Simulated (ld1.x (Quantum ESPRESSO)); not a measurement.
Run report: Ga, pseudopotential generation

Gallium (Ga, Z = 31), core [Ar] 3d10, reference valence 4s1 4p2, valence charge 3. Level asked for: PAW potential, PBE, scalar-relativistic, made with ld1.x (Quantum ESPRESSO) 7.5.

### Input file
```
 &input
   title='Ga', zed=31., rel=1, dft='PBE', iswitch=3,
   config='[Ar] 3d10 4s1 4p2',
   nld=2, rlderiv=2.20, eminld=-3.0, emaxld=5.0, deld=0.02
 /
 &inputp
   pseudotype=3, lpaw=.true., tm=.true., lloc=-1, rcloc=1.25,
   nlcc=.false.,
   which_augfun='BESSEL', rmatch_augfun=0.50,
   file_pseudopw='Ga.UPF', file_wfcaegen='ae.wfc', file_wfcncgen='nc.wfc', file_beta='beta', file_chi='chi', file_wfcusgen='us.wfc'
 /
4
4S  1  0   1.00   0.00  1.55  2.00  0.0
4S  1  0   0.00  -0.45  1.55  2.00  0.0
4P  2  1   2.00   0.00  0.60  0.70  0.0
4P  2  1   0.00   0.70  0.60  0.70  0.0
 &test
   configts(1)='4s1 4p2'
 /
```

Run as:
```bash
ld1.x < Ga.in > Ga.out
```

### Output
```
     Program LD1 v.7.5
     --------------------------- All-electron run ----------------------------

     Ga
     scalar relativistic calculation

     atomic number is 31.00
     dft =PBE   lsd =0 sic =0 latt =0  beta=0.20 tr2=1.0E-14
     Exchange-correlation= PBE
                           (   1   4   3   4   0   0   0)
     mesh =1205 r(mesh) = 101.09016 a.u. xmin = -7.00 dx = 0.01250
     1 Ry =  13.60569312 eV, c = 137.03599908

     n l     nl                  e(Ry)          e(Ha)          e(eV)
     1 0     1S 1( 2.00)      -752.0318      -376.0159    -10231.9136
     2 0     2S 1( 2.00)       -92.9156       -46.4578     -1264.1818
     2 1     2P 1( 6.00)       -80.8997       -40.4499     -1100.6968
     3 0     3S 1( 2.00)       -11.0293        -5.5147      -150.0616
     3 1     3P 1( 6.00)        -7.4082        -3.7041      -100.7938
     3 2     3D 1(10.00)        -1.5461        -0.7730       -21.0351
     4 0     4S 1( 1.00)        -0.7382        -0.3691       -10.0436
     4 1     4P 1( 2.00)        -0.2461        -0.1231        -3.3484

     final scf error:  8.5E-15 reached in  34 iterations

     Etot =   -3887.398627 Ry,   -1943.699314 Ha,  -52890.752772 eV

     Ekin =    3953.480589 Ry,    1976.740295 Ha,   53789.843665 eV
     Encl =   -9364.231684 Ry,   -4682.115842 Ha, -127406.862630 eV
     Eh   =    1674.170646 Ry,     837.085323 Ha,   22778.252041 eV
     Exc  =    -150.818178 Ry,     -75.409089 Ha,   -2051.985848 eV

     normalization and overlap integrals

     s(1S/1S) =  1.000000  <r> =   0.0486  <r2> =    0.0032  r(max) =   0.0319
     s(2S/2S) =  1.000000  <r> =   0.2178  <r2> =    0.0560  r(max) =   0.1833
     s(2P/2P) =  1.000000  <r> =   0.1907  <r2> =    0.0446  r(max) =   0.1464
     s(3S/3S) =  1.000000  <r> =   0.6518  <r2> =    0.4906  r(max) =   0.5647
     s(3P/3P) =  1.000000  <r> =   0.6791  <r2> =    0.5440  r(max) =   0.5647
     s(3D/3D) =  1.000000  <r> =   0.8064  <r2> =    0.8506  r(max) =   0.5305
     s(4S/4S) =  1.000000  <r> =   2.2935  <r2> =    6.1048  r(max) =   1.8748
     s(4P/4P) =  1.000000  <r> =   3.2135  <r2> =   12.3614  r(max) =   2.4683

     ------------------------ End of All-electron run ------------------------

     --------------------- Generating PAW atomic setup --------------------

      Generating local potential from pseudized AE potential:
      Matching radius rcloc =   1.2500

      Local pseudo, rcloc= 1.241 Estimated cut-off energy=    15.99 Ry

      Computing core charge for PAW:

       r > 1.59 : true rho core
       r < 1.59 : rho core = a sin(br)/r    a=   2.42  b=   1.68

      Integrated core pseudo-charge :   3.09
      Wfc-us  4S rcutus= 1.996  Estimated cut-off energy=    11.38 Ry
      Wfc-us  4S rcutus= 1.996  Estimated cut-off energy=    11.86 Ry
      Wfc-us  4P rcutus= 0.698  Estimated cut-off energy=   181.56 Ry
      Wfc-us  4P rcutus= 0.698  Estimated cut-off energy=   185.40 Ry

     Required augmentation: BESSEL   radius:    0.500000
     Suggested rho cutoff for augmentation: 214.00 Ry

 %%%%%%%%%%%%%%%%%%%%%%%%%%%%%%%%%%%%%%%%%%%%%%%%%%%%%%%%%%%%%%%%%%%%%%%%%%%%%%
     Error in routine new_paw_hamiltonian (1):
     negative rho
 %%%%%%%%%%%%%%%%%%%%%%%%%%%%%%%%%%%%%%%%%%%%%%%%%%%%%%%%%%%%%%%%%%%%%%%%%%%%%%

     stopping ...
```

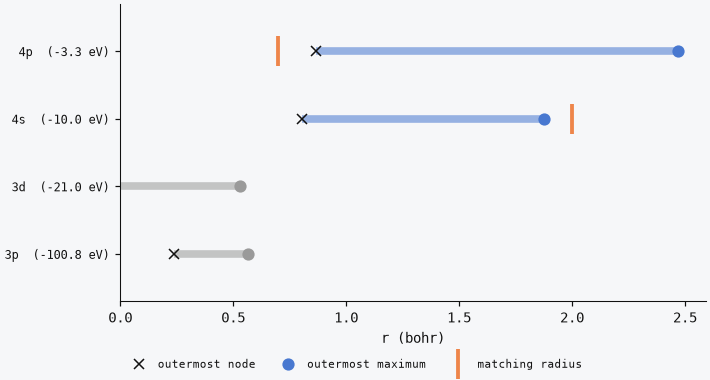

Fig. 1: Outer shells of the all-electron reference atom: each bar runs from the outermost node (or the nucleus) to the outermost maximum of u(r); the tick is the radius chosen for the pseudo-wave. Shells without a tick have no pseudo-wave of their own. Levels, nodes and maxima are from ld1.x, scalar-relativistic.

- Radii against the shells: 4s: 2.00 bohr, outside the maximum; 4p: 0.70 bohr, inside the outermost node.

### What the run reported

- outcome: ended with an error
- hardware: 1 CPU thread, shared host

### What went wrong

The generator stopped with the message “new_paw_hamiltonian: negative rho”. In words: the spherical valence density built from the smooth waves and the augmentation charge turned negative at some radius. The 4p radius (0.700 bohr) lies inside the outermost all-electron node (0.867 bohr).

Time and hardware: the calculation behind this lasted 0.16 s of wall time on one thread (processor not recorded).
